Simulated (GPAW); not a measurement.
# Near-edge structure at the O K edge of TaVO4 (Cmmm)

Aim: the near-edge shape at the O K edge of TaVO4 (Cmmm), and what the core hole does to it.

Method: X-ray absorption from dipole matrix elements to empty bands, plane-wave PAW LDA+U, without spin-orbit coupling, in GPAW 26.7.0.

### Step 1. Starting point

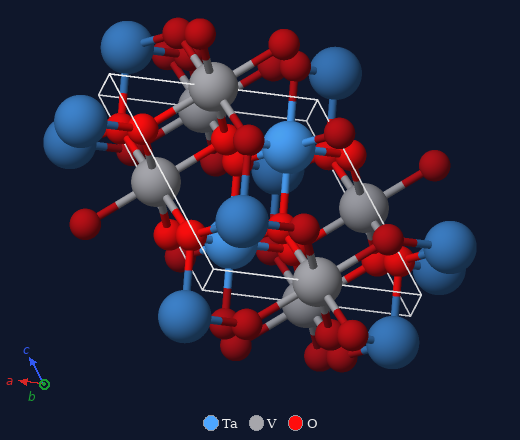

The cell as given, from a free direction (tantalum blue, vanadium grey, oxygen red). Some periodic images of atoms are drawn too.

As a file:

```xyz
12
Lattice="6.6128 0.0000 0.0000 3.3064 3.3648 3.1097 3.3064 -3.3648 3.1097" Properties=species:S:1:pos:R:3 pbc="T T T"
Ta    6.6128    0.0000    1.5549
Ta    6.6128    0.0000    4.6646
V     3.3064    0.0000    0.0000
V     3.3064    0.0000    3.1097
O     4.6422    0.0000    1.5549
O    11.2550    0.0000    4.6646
O     1.9705    0.0000    1.5549
O     8.5833    0.0000    4.6646
O     6.6128    1.2968    3.1097
O     3.3064   -2.0679    3.1097
O     6.6128   -1.2968    3.1097
O     3.3064    2.0679    3.1097
```

### Step 2. Ground state of the crystal

The ground state comes first: it tells whether the system has a gap, which decides how the excited electron is treated.

The input, scf.py:

```python
import numpy as np
from ase import Atoms
from ase.parallel import parprint, paropen
from gpaw import GPAW, PW, FermiDirac, Mixer, MixerDif, setup_paths
from gpaw.test import gen
setup_paths.insert(0, '.')
gen('O', name='nch1s', xcname='LDA', corehole=(1, 0, 0), write_xml=True)
from gpaw.mpi import world
world.barrier()

atoms = Atoms('Ta2V2O8',
    cell=[[6.61276025, 0, 0],
     [3.30638013, 3.36477186, 3.10972858],
     [3.30638013, -3.36477186, 3.10972858]],
    scaled_positions=[[0.75, 0.25, 0.25],
     [0.25, 0.75, 0.75],
     [0.5, 0, 0],
     [0, 0.5, 0.5],
     [0.452009, 0.25, 0.25],
     [0.952009, 0.75, 0.75],
     [0.047991, 0.25, 0.25],
     [0.547991, 0.75, 0.75],
     [0.5, 0.692707, 0.307293],
     [0, 0.192707, 0.807293],
     [0.5, 0.307293, 0.692707],
     [0, 0.807293, 0.192707]],
    magmoms=[0.0, 0.0, 2.0, -2.0, 0.0, 0.0, 0.0, 0.0, 0.0, 0.0, 0.0, 0.0],
    pbc=True)
atoms.calc = calc = GPAW(legacy_gpaw=True, mode=PW(500, force_complex_dtype=True), xc='LDA', setups={'V': ':d,4', 4: 'nch1s'},
    kpts={'size': (3, 3, 3), 'gamma': True}, occupations=FermiDirac(0.05),
    charge=0, mixer=MixerDif(0.05, 8, 50), maxiter=150,
    convergence={'density': 0.0001, 'eigenstates': 1e-6}, txt='scf.txt')
energy = atoms.get_potential_energy() + calc.get_reference_energy()
ef = calc.get_fermi_level()
out = dict(energy=energy, fermi=ef, forces=atoms.get_forces().tolist(), magmoms=atoms.get_magnetic_moments().tolist())
parprint(f'all-electron energy {energy:.4f} eV, Fermi level {ef:.4f} eV')
ev = np.array([[calc.get_eigenvalues(k, s) for k in range(len(calc.get_ibz_k_points()))] for s in range(calc.get_number_of_spins())])
out['homo'], out['lumo'], out['counts'] = ev[ev < ef].max(), ev[ev > ef].min(), sorted(set((ev < ef).sum((0, 2)).tolist()))
out['filled'] = (ev[:, 0] < ef).sum(1).tolist()
import json
with paropen('out.json', 'w') as f:
    json.dump(out, f)
```

Started as:

```sh
> OMP_NUM_THREADS=1 mpirun -n 4 gpaw python scf.py
```

Numbers of over 12 decimals in the logs are rounded to 6 here.

Log:

```text
Input parameters:
  convergence: {density: 0.0001,
                eigenstates: 1e-06}
  kpts: {gamma: True,
         size: (3, 3, 3)}
  maxiter: 150
  mixer: {backend: pulay,
          beta: 0.05,
          method: difference,
          nmaxold: 8,
          weight: 50}
  mode: {ecut: 500.0,
         force_complex_dtype: True,
         name: pw}
  occupations: {fixmagmom: False,
                name: fermi-dirac,
                width: 0.05}
  setups: {4: nch1s,
           V: :d,4}

Initialize ...

[... PAW data sets ...]

Reference energy: -915603.107379  # eV

Spin-polarized calculation.
Initial magnetic moment: 0.000000

[... convergence settings ...]
Symmetries present (total): 2
  [... symmetry matrices ...]

27 k-points: 3 x 3 x 3 Monkhorst-Pack grid
10 k-points in the irreducible part of the Brillouin zone
       k-points in crystal coordinates                weights
   0:     0.00000000    0.00000000    0.00000000          1/27
   1:     0.00000000    0.33333333   -0.33333333          2/27
   2:     0.00000000    0.33333333    0.00000000          4/27
   3:     0.00000000    0.33333333    0.33333333          2/27
   4:     0.33333333   -0.33333333   -0.33333333          2/27
   5:     0.33333333    0.00000000   -0.33333333          4/27
   6:     0.33333333    0.00000000    0.00000000          2/27
   7:     0.33333333    0.33333333   -0.33333333          4/27
   8:     0.33333333    0.33333333    0.00000000          4/27
   9:     0.33333333    0.33333333    0.33333333          2/27

Wave functions: Plane wave expansion
  Cutoff energy: 500.000 eV
  Number of coefficients (min, max): 3490, 3534
  Pulay-stress correction: 0.000000 eV/Ang^3 (de/decut=0.000000)
  Using FFTW library
  Wavefunction extrapolation:
    Improved wavefunction reuse through dual PAW basis

Occupation numbers: Fermi-Dirac:
  width: 0.0500  # eV

Eigensolver
   Davidson(niter=2)

Densities:
  Coarse grid: 35*30*30 grid
  Fine grid: 70*60*60 grid
  Total Charge: 0.000000

Density mixing:
  Method: difference
  Backend: pulay
  Linear mixing parameter: 0.05
  old densities: 8
  Width of damping distribution: 1.1
  Damping of long wavelength oscillations: 50

[... Hamiltonian set-up ...]
Number of atoms: 12
Number of atomic orbitals: 84
Number of bands in calculation: 64
Number of valence electrons: 100
Bands to converge: occupied

... initialized

Initializing position-dependent things.

Density initialized from atomic densities
Creating initial wave functions:
  64 bands from LCAO basis set

                    Ta   O      O
             O       O
            V
           O       O
        O      O    Ta

            V

Atomic positions and initial magnetic moments

Positions:
   0 Ta     6.612760    0.000000    1.554864    ( 0.0000,  0.0000,  0.0000)
   1 Ta     6.612760    0.000000    4.664593    ( 0.0000,  0.0000,  0.0000)
   2 V      3.306380    0.000000    0.000000    ( 0.0000,  0.0000,  2.0000)
   3 V      3.306380    0.000000    3.109729    ( 0.0000,  0.0000, -2.0000)
   4 O      4.642217    0.000000    1.554864    ( 0.0000,  0.0000,  0.0000)
   5 O     11.254977    0.000000    4.664593    ( 0.0000,  0.0000,  0.0000)
   6 O      1.970543    0.000000    1.554864    ( 0.0000,  0.0000,  0.0000)
   7 O      8.583303    0.000000    4.664593    ( 0.0000,  0.0000,  0.0000)
   8 O      6.612760    1.296830    3.109729    ( 0.0000,  0.0000,  0.0000)
   9 O      3.306380   -2.067942    3.109729    ( 0.0000,  0.0000,  0.0000)
  10 O      6.612760   -1.296830    3.109729    ( 0.0000,  0.0000,  0.0000)
  11 O      3.306380    2.067942    3.109729    ( 0.0000,  0.0000,  0.0000)

Unit cell:
           periodic     x           y           z      points  spacing
  1. axis:    yes    6.612760    0.000000    0.000000    35     0.1294
  2. axis:    yes    3.306380    3.364772    3.109729    30     0.1523
[...]
iter:  11  -112.313475   -2.71  -2.53    -0.0000
iter:  12  -112.315009c  -3.08  -2.86    -0.0000
iter:  13  -112.317398c  -3.69  -3.21    +0.0000
iter:  14  -112.318060c  -4.29  -3.35    +0.0000
iter:  15  -112.317734c  -4.72  -3.28    +0.0000
iter:  16  -112.317823c  -4.41  -3.35    +0.0000
iter:  17  -112.318594c  -4.99  -3.43    +0.0000
iter:  18  -112.319050c  -4.68  -3.56    +0.0000
iter:  19  -112.319246c  -5.28  -3.58    +0.0000
iter:  20  -112.318976c  -4.89  -3.65    -0.0000
iter:  21  -112.319481c  -5.52  -4.29c   +0.0000
iter:  22  -112.319535c  -5.77  -4.24c   +0.0000
iter:  23  -112.319560c  -6.38c -4.25c   +0.0000

Converged after 23 iterations.

Dipole moment: (-0.000000, 0.000000, -0.000000) |e|*Ang

Total magnetic moment: (0.000000, 0.000000, 0.000000)
Local magnetic moments:
   0 Ta ( 0.000000,  0.000000,  0.000000)
   1 Ta ( 0.000000,  0.000000,  0.000000)
   2 V  ( 0.000000,  0.000000,  1.848982)
   3 V  ( 0.000000,  0.000000, -1.848981)
   4 O  ( 0.000000,  0.000000, -0.000001)
   5 O  ( 0.000000,  0.000000,  0.000001)
   6 O  ( 0.000000,  0.000000,  0.000001)
   7 O  ( 0.000000,  0.000000, -0.000001)
   8 O  ( 0.000000,  0.000000, -0.007310)
   9 O  ( 0.000000,  0.000000,  0.007310)
  10 O  ( 0.000000,  0.000000, -0.007310)
  11 O  ( 0.000000,  0.000000,  0.007310)

Energy contributions relative to reference atoms: (reference = -915603.107379)

Kinetic:        +40.599166
Potential:      -57.695488
External:        +0.000000
XC:             -95.244894
Entropy (-ST):   -0.000000
Local:           +0.021656
SIC:             +0.000000
--------------------------
Free energy:   -112.319560
Extrapolated:  -112.319560

Spin contamination: 2.094643 electrons
Showing only first 2 kpts
                      Up                     Down
 Kpt  Band  Eigenvalues  Occupancy  Eigenvalues  Occupancy
  0    48      5.04055    1.00000      5.04056    1.00000
  0    49      5.15783    1.00000      5.15783    1.00000
  0    50      7.24473    0.00000      7.24474    0.00000
  0    51      8.11808    0.00000      8.11810    0.00000

  1    48      4.57684    1.00000      4.57685    1.00000
  1    49      5.41261    1.00000      5.41261    1.00000
  1    50      7.65669    0.00000      7.65669    0.00000
  1    51      8.33365    0.00000      8.33367    0.00000

Fermi level: 6.34599

Gap: 1.832 eV
Transition (v -> c):
  (s=1, k=1, n=49, [0.00, 0.33, -0.33]) -> (s=0, k=0, n=50, [0.00, 0.00, 0.00])
Direct/indirect transitions are different
Direct gap: 2.087 eV
Transition at: (s=1->0, k=0, n=49, [0.00, 0.00, 0.00])

Forces in eV/Ang:
  0 Ta   -0.00006    0.00000    0.00001
  1 Ta    0.00006    0.00000   -0.00001
  2 V    -0.00000    0.00000   -0.00000
  3 V    -0.00000    0.00000    0.00000
  4 O     0.25134    0.00000   -0.00003
  5 O     0.25127    0.00000   -0.00005
  6 O    -0.25127    0.00000    0.00005
  7 O    -0.25134    0.00000    0.00003
  8 O    -0.00000   -0.41260   -0.00000
  9 O    -0.00000   -0.41256   -0.00000
 10 O    -0.00000    0.41260   -0.00000
 11 O    -0.00000    0.41256   -0.00000
Scalar-relativistic atomic LDA calculation for O (Oxygen, Z=8)
Core hole in 1s state (1s occupation: 2.0)
300 radial gridpoints.
|------------------------------------------------|
|------------------------------------------------|
[... the atom generator's iteration count ...]

Energy contributions:
-------------------------
Kinetic:      +74.266897
XC:            -7.772280
Potential:   -141.018865
-------------------------
Total:        -74.524248

state      eigenvalue         ekin         rmax
-----------------------------------------------
1s^2.0 :   -18.772897    28.821965        0.130
2s^2.0 :    -0.872866     3.204810        0.874
2p^4.0 :    -0.337925     2.553337        0.813
-----------------------------------------------
(units: Bohr and Hartree)

Generating PAW setup
Kinetic energy of the core from tauc = 57.689706
Cutoffs:
rc(s)=1.300
rc(p)=1.130
rc(d)=1.170
rc(vbar)=1.300
rc(comp)=1.260
rc(nct)=1.300

Kinetic energy of the core states: 57.643930
Charge: 0.0
Core electrons: 2.0
Valence electrons: 6.0
Pseudo-core charge: 0.000776
Shape function alpha=6.299
Pseudo-electron charge 5.666261
state    eigenvalue         norm
--------------------------------
2s(2) :    -0.872866     1.079797
*s    :     0.127134
2p(4) :    -0.337925     0.876472
*p    :     0.662075
*d    :     0.000000
--------------------------------

Diagonalizing with gridspacing h=0.050

state   all-electron     PAW
-------------------------------
2s:      -0.872866    -0.873954
2p:      -0.337925    -0.341740
*d:                    0.050276
*f:                    0.077289
-------------------------------
all-electron energy -915715.4269 eV, Fermi level 6.3460 eV
```

Run time: 68 s. Hardware: 4 MPI ranks of Intel Xeon Platinum 8259CL at 2.50GHz (Skylake/Cascade Lake), shared host; peak memory 0.31 GiB.

The mesh shows a gap of 1.83 eV, so the hole is first treated in a charged cell, without the excited electron.

Site moments (μB): 0.00, 0.00, 1.85, -1.85, 0.00, 0.00, 0.00, 0.00, -0.01, 0.01, -0.01, 0.01.

### Step 3. Spectrum without a core hole, O atom 5

Without a hole the spectrum is the empty density of states of the right symmetry on the absorber, weighted by matrix elements. It needs only the small cell and serves as the baseline. The data set with a hole of occupation 0 only carries the core orbital.

The absorber has 1 Ta at 1.97 Å and 2 V at 2.05 Å (distorted trigonal planar, site symmetry 2mm).

The input, xas.py:

```python
import numpy as np
from ase import Atoms
from ase.parallel import parprint, paropen
from gpaw import GPAW, PW, FermiDirac, Mixer, MixerDif, setup_paths
from gpaw.test import gen
setup_paths.insert(0, '.')
gen('O', name='nch1s', xcname='LDA', corehole=(1, 0, 0), write_xml=True)
from gpaw.mpi import world
world.barrier()

atoms = Atoms('Ta2V2O8',
    cell=[[6.61276025, 0, 0],
     [3.30638013, 3.36477186, 3.10972858],
     [3.30638013, -3.36477186, 3.10972858]],
    scaled_positions=[[0.75, 0.25, 0.25],
     [0.25, 0.75, 0.75],
     [0.5, 0, 0],
     [0, 0.5, 0.5],
     [0.452009, 0.25, 0.25],
     [0.952009, 0.75, 0.75],
     [0.047991, 0.25, 0.25],
     [0.547991, 0.75, 0.75],
     [0.5, 0.692707, 0.307293],
     [0, 0.192707, 0.807293],
     [0.5, 0.307293, 0.692707],
     [0, 0.807293, 0.192707]],
    magmoms=[0.0, 0.0, 2.0, -2.0, 0.0, 0.0, 0.0, 0.0, 0.0, 0.0, 0.0, 0.0],
    pbc=True)
atoms.calc = calc = GPAW(legacy_gpaw=True, mode=PW(500, force_complex_dtype=True), xc='LDA', setups={'V': ':d,4', 4: 'nch1s'},
    kpts={'size': (3, 3, 3), 'gamma': True}, occupations=FermiDirac(0.02),
    charge=0, mixer=MixerDif(0.05, 8, 50), maxiter=150,
    convergence={'density': 0.0001, 'eigenstates': 1e-6}, txt='scf.txt')
energy = atoms.get_potential_energy() + calc.get_reference_energy()
ef = calc.get_fermi_level()
out = dict(energy=energy, fermi=ef, forces=atoms.get_forces().tolist(), magmoms=atoms.get_magnetic_moments().tolist())
parprint(f'all-electron energy {energy:.4f} eV, Fermi level {ef:.4f} eV')
ev = np.array([[calc.get_eigenvalues(k, s) for k in range(len(calc.get_ibz_k_points()))] for s in range(calc.get_number_of_spins())])
out['homo'], out['lumo'], out['counts'] = ev[ev < ef].max(), ev[ev > ef].min(), sorted(set((ev < ef).sum((0, 2)).tolist()))
out['filled'] = (ev[:, 0] < ef).sum(1).tolist()

from ase.units import Ha
from gpaw.xas import dipole_matrix_elements
nb = int(calc.get_number_of_electrons() / 2) + 105
top, nb = nb, nb + 8 + nb // 12
nscf = calc.fixed_density(kpts={'size': (3, 3, 3), 'gamma': True}, nbands=nb,
    convergence={'bands': top, 'eigenstates': 5e-3}, maxiter=60, txt='nscf.txt')
cell = atoms.cell.array
ops = [cell.T @ U.T @ np.linalg.inv(cell.T) for U in nscf.wfs.kd.symmetry.op_scc]
filled = [50, 50]  # bands filled in the ground state, by spin
E = np.arange(-25, 34, 0.1)
fwhm = np.interp(E, [4, 25], [0.9, 3.5])
Y, X, zero, highest = 0, 0, 1e9, 1e9
for spin in range(nscf.get_number_of_spins()):
    wfs = nscf.wfs
    mine = wfs.bd.get_slice()  # this rank's bands
    A = dipole_matrix_elements(wfs.setups[4])
    eps = np.zeros((wfs.kd.nibzkpts, nb))
    d = np.zeros((3, A.shape[1], wfs.kd.nibzkpts, nb), complex)
    for kpt in wfs.kpt_u:
        if kpt.s == spin and 4 in kpt.P_ani:
            eps[kpt.k, mine] = kpt.eps_n * Ha
            d[:, :, kpt.k, mine] = (kpt.weight * wfs.nspins / 2) ** 0.5 * np.inner(A, kpt.P_ani[4])
    world.sum(eps)
    world.sum(d)
    T = np.einsum('amkn,bmkn->abkn', d, d.conj()).real
    T = sum(np.einsum('ai,ijkn,bj->abkn', R, T, R) for R in ops) / len(ops)
    empty = np.ones_like(eps, bool) & (np.arange(nb) >= filled[spin])
    zero, highest = min(zero, eps[empty].min()), min(highest, eps[:, top - 1].min())
    lines = [(eps, T, empty)] if spin == 0 else lines + [(eps, T, empty)]
for eps, T, empty in lines:
    f = np.einsum('aakn->akn', T).reshape(3, -1)
    x = eps.ravel() - zero
    w = np.interp(x, E, fwhm) / 2.35482
    g = np.exp(-0.5 * ((E[:, None] - x) / w) ** 2) / (w * (2 * np.pi) ** 0.5)
    Y = Y + (f * empty.ravel()) @ g.T
    X = X + (f * ~empty.ravel()) @ g.T
out.update(E=E.round(2).tolist(), xas=Y.tolist(), xes=X.tolist(), zero=zero, valid=highest - zero, nk=len(eps), nb=nb)
for i in range(0, len(E), 10):
    parprint(f'{E[i]:7.2f}', *(f'{v:10.3e}' for v in Y[:, i]))
import json
with paropen('out.json', 'w') as f:
    json.dump(out, f)
```

Started as:

```sh
> OMP_NUM_THREADS=1 mpirun -n 4 gpaw python xas.py
```

Log:

```text
Input parameters:
  convergence: {density: 0.0001,
                eigenstates: 1e-06}
  kpts: {gamma: True,
         size: (3, 3, 3)}
  maxiter: 150
  mixer: {backend: pulay,
          beta: 0.05,
          method: difference,
          nmaxold: 8,
          weight: 50}
  mode: {ecut: 500.0,
         force_complex_dtype: True,
         name: pw}
  occupations: {fixmagmom: False,
                name: fermi-dirac,
[...]
2s:      -0.872866    -0.873954
2p:      -0.337925    -0.341740
*d:                    0.050276
*f:                    0.077289
-------------------------------
all-electron energy -915715.4269 eV, Fermi level 6.5357 eV
 -25.00 1.105e-252 5.075e-252 1.437e-252
 -24.00 6.142e-243 2.852e-242 8.079e-243
 -23.00 2.180e-233 1.022e-232 2.906e-233
 -22.00 4.947e-224 2.338e-223 6.697e-224
[...]
32.00  7.521e-05  1.244e-04  1.808e-04
  33.00  9.811e-05  1.592e-04  2.127e-04
[key lines of the parts left out:]
Converged after 24 iterations.
Dipole moment: (-0.000000, -0.000000, -0.000000) |e|*Ang
Free energy:   -112.319554
Fermi level: 6.53567
```

The job ended after 2.1 min (4 MPI ranks; peak memory 0.43 GiB; 8.4 min of CPU time).

The O K spectrum, O atom 5, no core hole (energy from the lowest empty level; intensity scaled to a mean of 1 over the first 20 eV; polarised curves are means over the symmetry-equivalent atoms):

```tsv
E (eV)	isotropic	ε ∥ x	ε ∥ y	ε ∥ z
-2.0	0.00	0.00	0.00	0.00
-0.5	0.00	0.01	0.00	0.00
1.0	0.46	0.11	0.90	0.35
2.5	0.98	0.21	2.01	0.72
4.0	1.38	0.98	1.16	1.99
5.5	0.57	0.41	0.42	0.88
7.0	0.74	1.25	0.52	0.44
8.5	1.29	1.72	1.06	1.09
10.0	1.09	1.17	0.99	1.11
11.5	1.87	1.88	1.47	2.25
13.0	1.79	2.54	1.17	1.65
14.5	1.14	1.91	0.82	0.70
16.0	0.57	0.80	0.50	0.42
17.5	0.40	0.36	0.37	0.48
19.0	0.48	0.33	0.51	0.59
20.5	0.59	0.56	0.66	0.55
22.0	0.58	0.59	0.75	0.41
23.5	0.52	0.40	0.79	0.36
25.0	0.54	0.26	0.90	0.47
26.5	0.61	0.25	0.89	0.70
28.0	0.60	0.30	0.67	0.83
29.5	0.56	0.34	0.51	0.82
31.0	0.60	0.37	0.55	0.87
```

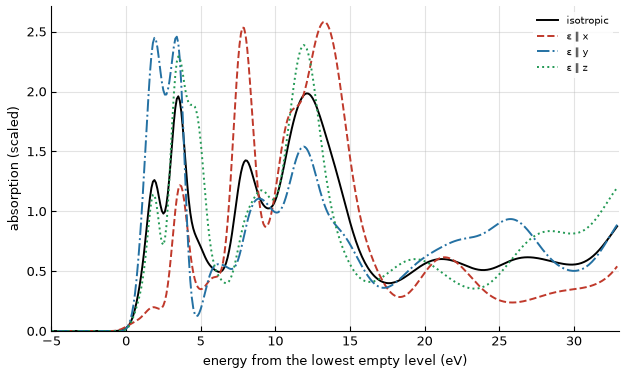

The O K edge, O atom 5, no core hole: main maxima at 3.5, 8.0 and 12.1 eV.

Main maxima below 24 eV (height): 1.9 eV (1.26), 3.5 eV (1.96), 8.0 eV (1.43), 12.1 eV (1.98) and 21.2 eV (0.60). A K edge sees empty p states; the first features are O p mixed into the empty d states of the Ta and V neighbours, and the broad ones above probably into the cations' higher empty bands.

The same matrix elements for filled bands give the O K emission of O atom 5 (ground-state approximation; energy from the lowest empty level, largest value 1):

```tsv
E (eV)	emission
-24.0	0.00
-22.5	0.00
-21.0	0.00
-19.5	0.00
-18.0	0.00
-16.5	0.00
-15.0	0.00
-13.5	0.00
-12.0	0.00
-10.5	0.00
-9.0	0.00
-7.5	0.16
-6.0	0.47
-4.5	0.84
-3.0	0.89
-1.5	0.09
0.0	0.00
1.5	0.00
3.0	0.00
```

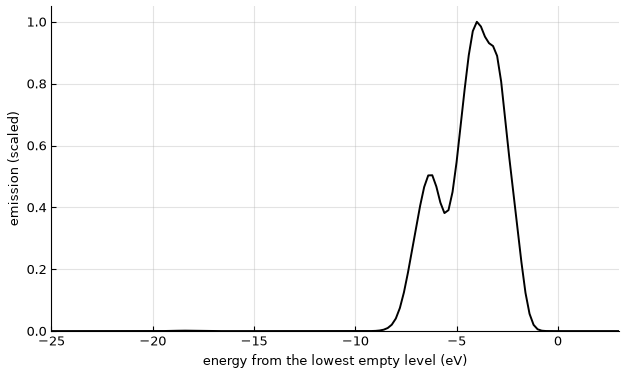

X-ray emission from the filled bands.

Emission maxima: -6.2 eV (0.50) and -4.0 eV (1.00).

(Part 1 of 4 ends here.)

[Banner, clock and machine lines of the logs are left out without a mark of their own.]

[Logs are printed without paths, hosts, clocks, repeated set-up lines and the standing remarks that a program may print on its own settings, such as how far it seeks lower states.]

[Hosts, paths, dates, database ids (printed as entryN), source tags and the programs' standing remarks are cut or masked in the printed files.]

[Lists of maxima count a maximum above −3 eV only where it reaches 4 % of the highest in the window and stands out from its surroundings by 2 % of it (1.5 % where it reaches 55 %); shoulders and weaker maxima are passed over, and of the rest the first, up to two pre-edge ones and the few strongest are named.]
